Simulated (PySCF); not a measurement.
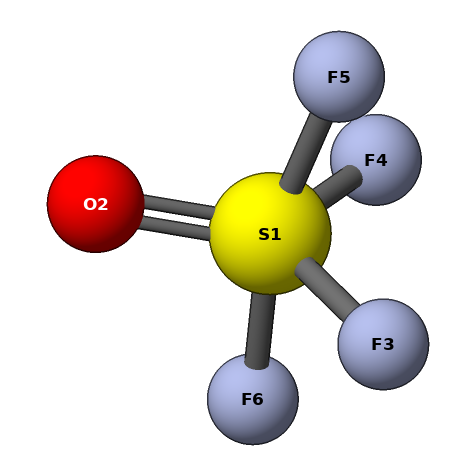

The questions are on atomic polar tensor charges. Computed geometry: PBE0/def2-SVP optimisation. Method: RKS-based PBE0, S def2-SVP, O def2-SVP, F def2-SVP; non-relativistic; density fitting (PySCF 2.14.0).

List the atomic polar tensor charges.

```csv
atom,value (e)
S1,2.96
O2,−0.66
F3,−0.56
F4,−0.56
F5,−0.59
F6,−0.59
```

Timing: the PySCF run behind this (6 atoms in its input) took 26 s of wall time on 4 threads (processor not recorded).
